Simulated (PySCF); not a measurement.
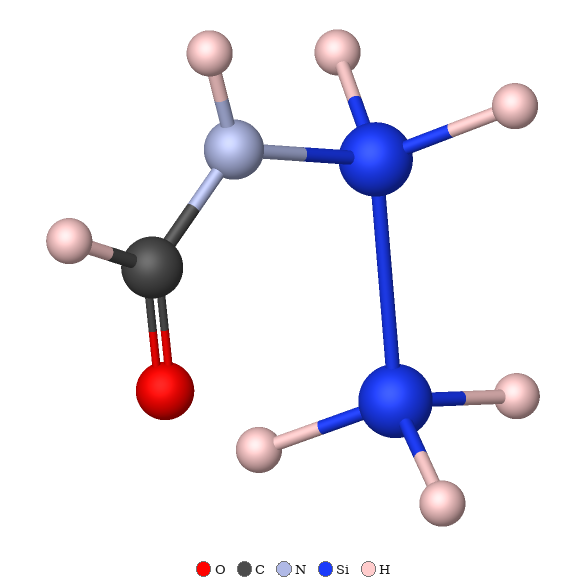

(Drawn from a calculation with PySCF.)

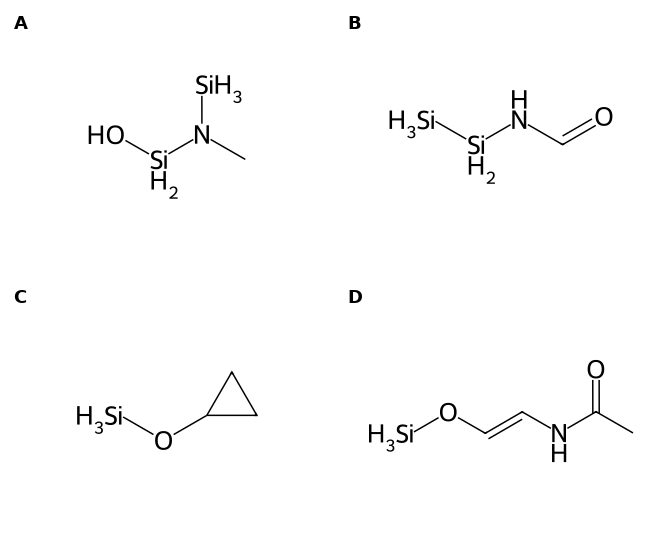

The first picture shows one of the molecules drawn in the second. Which?

B, `O=CN[SiH2][SiH3]`.

Timing: 4 timed runs behind this (inputs of 12 to 17 atoms) needed 34 s to 1.8 min of wall time each, on one thread of Arm Neoverse V1 or Arm Neoverse V2. The hosts were shared, so the times are rough.
